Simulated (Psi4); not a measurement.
**C3H3 (propargyl radical) at UM06-L/aug-cc-pVTZ (density fitting, sweep point 2)**

What is the vertical electron affinity of C3H3 (propargyl radical) at UM06-L/aug-cc-pVTZ (density fitting, sweep point 2)? 

Program for the calculation: Psi4 1.11.

## (1) Starting point

C3H3: 6 atoms, total charge 0, spin state doublet. SMILES: `[CH]=C=C`. The shape is that of a GFN2-xTB optimisation.

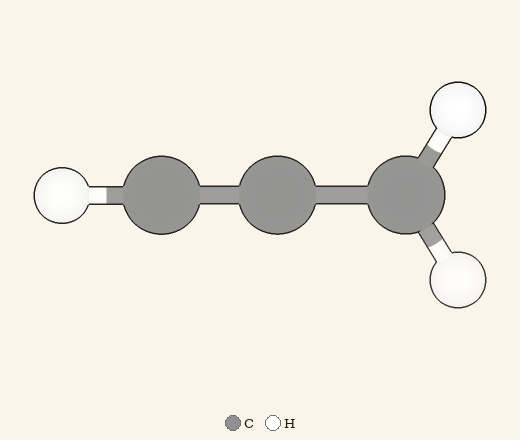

Viewed from a chosen angle; carbon grey, hydrogen white.

## (2) The energy at UM06-L/aug-cc-pVTZ (density fitting, sweep point 2)

Contents of calc.dat:

```
memory 1600 mb

molecule geom {
  0 2
  C     -1.292660    -0.369350    -0.657880
  C     -0.239960    -0.068180    -0.121770
  C      0.927500     0.266680     0.472090
  H     -2.197040    -0.631850    -1.119050
  H      1.851370     0.231880    -0.076190
  H      0.950790     0.570810     1.502800
  symmetry c1
}

set basis aug-cc-pVTZ
set reference uks
set puream true
set scf_type df
set dft_radial_points 99
set dft_spherical_points 590
set maxiter 150

result, w = energy('m06-l', return_wfn=True)
```

The run is started by

```console
$ psi4 calc.dat calc.out -n 1
```

calc.out:

```text
[...]
  Running in c1 symmetry.
[...]
  Nuclear repulsion =   53.830552519855431
[...]
  Multiplicity = 2
[...]
  Nalpha       = 11
  Nbeta        = 10
[...]
    Number of basis functions: 207
[...]
   @DF-UKS iter   1:  -115.70040243104705   -4.19281e-01   3.69635e-03 DIIS/ADIIS
[...]
   @DF-UKS iter  10:  -116.02568501473317   -3.00870e-07   8.17860e-07 DIIS
[...]
   @S^2 Observed:                7.684079630E-01
[...]
    Orbital Energies [Eh]
    ---------------------
    Alpha Occupied:
       1A    -10.074387     2A    -10.058376     3A    -10.054093
       4A     -0.758146     5A     -0.672244     6A     -0.507987
       7A     -0.438414     8A     -0.422815     9A     -0.318348
      10A     -0.255829    11A     -0.193099
    Alpha Virtual:
      12A     -0.010194    13A     -0.001000    14A      0.000546
      15A      0.023888    16A      0.024036    17A      0.040161
      18A      0.048757    19A      0.055015    20A      0.068790
      21A      0.076161    22A      0.085099    23A      0.094926
      24A      0.104500    25A      0.110980    26A      0.119562
[...]
  @DF-UKS Final Energy:  -116.02568501473317
   => Energetics <=
    Nuclear Repulsion Energy =             53.8305525198554307
    One-Electron Energy =                -261.1612707198303269
    Two-Electron Energy =                 108.6367482703304432
    DFT Exchange-Correlation Energy =     -17.3317150850887032
    Empirical Dispersion Energy =           0.0000000000000000
    VV10 Nonlocal Energy =                  0.0000000000000000
    Total Energy =                       -116.0256850147331704
[...]
 Multipole Moments:
 ------------------------------------------------------------------------------------
     Multipole            Electronic (a.u.)      Nuclear  (a.u.)        Total (a.u.)
 ------------------------------------------------------------------------------------
 L = 1.  Multiply by 2.5417464519 to convert [e a0] to [Debye]
 Dipole X            :         -0.9962928            1.0466590            0.0503662
 Dipole Y            :         -0.2829364            0.2955058            0.0125693
 Dipole Z            :         -0.5066853            0.5319778            0.0252925
 Magnitude           :                                                    0.0577447
[...]
```

Wall time 92 s (1 thread of AMD EPYC 9R45 (Zen 5), shared host); peak memory 1.3 GiB.

## (3) The singlet anion

Contents of job.inp:

```
memory 1.6 GB

molecule mol {
  -1 1
  C     -1.292660    -0.369350    -0.657880
  C     -0.239960    -0.068180    -0.121770
  C      0.927500     0.266680     0.472090
  H     -2.197040    -0.631850    -1.119050
  H      1.851370     0.231880    -0.076190
  H      0.950790     0.570810     1.502800
  units angstrom
  symmetry c1
}

set basis aug-cc-pVTZ
set reference rks
set puream true
set scf_type df
set dft_radial_points 99
set dft_spherical_points 590

energy('m06-l')
```

The run is started by

```console
$ psi4 -i job.inp -o job.out -n 1
```

job.out:

```text
[...]
  Running in c1 symmetry.
[...]
  Nuclear repulsion =   53.830552519855431
[...]
  Multiplicity = 1
[...]
  Nalpha       = 11
  Nbeta        = 11
[...]
    Number of basis functions: 207
[...]
   @DF-RKS iter   1:  -115.41748059000790   -1.36359e-01   4.99537e-03 DIIS/ADIIS
[...]
   @DF-RKS iter  11:  -116.04368880741720   -1.15031e-07   3.34184e-07 DIIS
[...]
    Orbital Energies [Eh]
    ---------------------
    Doubly Occupied:
       1A     -9.824611     2A     -9.792474     3A     -9.792245
       4A     -0.501479     5A     -0.409955     6A     -0.268000
       7A     -0.186704     8A     -0.172307     9A     -0.061505
      10A     -0.019617    11A      0.080252
[...]
  @DF-RKS Final Energy:  -116.04368880741720
   => Energetics <=
    Nuclear Repulsion Energy =             53.8305525198554307
    One-Electron Energy =                -266.3659231182667213
    Two-Electron Energy =                 114.0379620244989241
    DFT Exchange-Correlation Energy =     -17.5462802335048131
    Empirical Dispersion Energy =           0.0000000000000000
    VV10 Nonlocal Energy =                  0.0000000000000000
    Total Energy =                       -116.0436888074171975
[...]
 Multipole Moments:
 ------------------------------------------------------------------------------------
     Multipole            Electronic (a.u.)      Nuclear  (a.u.)        Total (a.u.)
 ------------------------------------------------------------------------------------
 L = 1.  Multiply by 2.5417464519 to convert [e a0] to [Debye]
 Dipole X            :         -1.3012712            1.0466590           -0.2546122
 Dipole Y            :         -0.3724412            0.2955058           -0.0769355
 Dipole Z            :         -0.6614618            0.5319778           -0.1294840
 Magnitude           :                                                    0.2958252
[...]
```

Wall time 57 s (1 thread of AMD EPYC 9R45 (Zen 5), shared host); peak memory 1.3 GiB.

## (4) Outcome

Level: UM06-L/aug-cc-pVTZ (density fitting, sweep point 2).

| quantity | value |
| --- | --- |
| doublet C3H3: total energy | -116.02569 Eh |
| doublet C3H3: dipole moment | 0.15 D |
| doublet C3H3: HOMO energy (highest over α and β) | -5.25 eV |
| doublet C3H3: LUMO energy (lowest over α and β) | -3.23 eV |
| doublet C3H3: ⟨S²⟩ | 0.768 |
| singlet anion: total energy | -116.04369 Eh |
| singlet anion: HOMO energy | 2.18 eV |
| singlet anion: LUMO energy | 2.98 eV |
| singlet anion: HOMO–LUMO gap (to an unbound level, set by the basis) | 0.80 eV |
| vertical electron affinity (to the singlet anion) | 0.490 eV |

At fixed nuclei the extra electron is bound by 0.49 eV (47.3 kJ/mol). The HOMO (singlet anion) lies at positive energy, 2.18 eV, as semi-local functionals often give for anions; only total energies tell whether the electron is bound.
